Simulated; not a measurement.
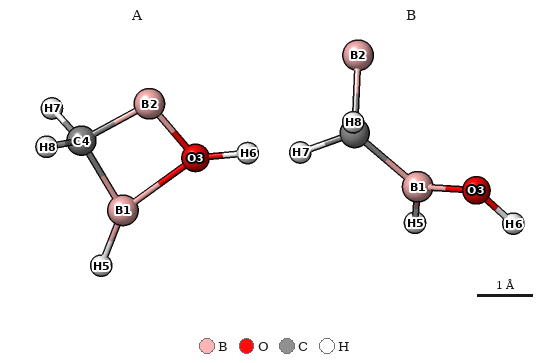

Two geometries of CH4B2O, drawn at one scale. One is the start of a relaxation, the other its converged end. The picture is a ball-and-stick view, seen at a tilt.

The calculation used RKS PBE-D4/def2-SVP. Set-up: force threshold 0.03 eV/Å; at most 250 steps.

> Which geometry has the lower energy?

Structure B is the relaxed one. Over 23 accepted moves (24 points after the start) the energy falls by 62.8 kcal/mol. The largest force component goes from 3.6 to 0.0063 eV/Å. The line search rejected the trial step at point 19 of the run, counted from 0. The largest move after the best rigid fit is that of B2, 1.75 Å. By element the largest moves are B 1.75 Å, H 1.31 Å, O 0.76 Å, C 0.14 Å. Some distances before and after: B2–O3 1.365 → 3.453 Å, B1–B2 2.209 → 2.665 Å, B1–O3 1.726 → 1.360 Å, B2–C4 1.473 → 1.539 Å. Bonds break: B2–O3 (1.37 → 3.45 Å). Among the angles between lasting bonds that change: O3–B1–C4 79.9° → 117.8°, B1–O3–H6 148.0° → 112.5°, O3–B1–H5 148.7° → 120.8°. Among other motions, groups turn about B1–C4 by about 95°.

The run behind this (8 atoms in its input) took 26 s of wall time on 2 threads of Intel Xeon 6975P-C. The command was `dft run in.yaml --threads 2 --pin off --events-out ev --progress --plain --max-ram 4352MiB`. The host was shared with other jobs. The program was a development build.
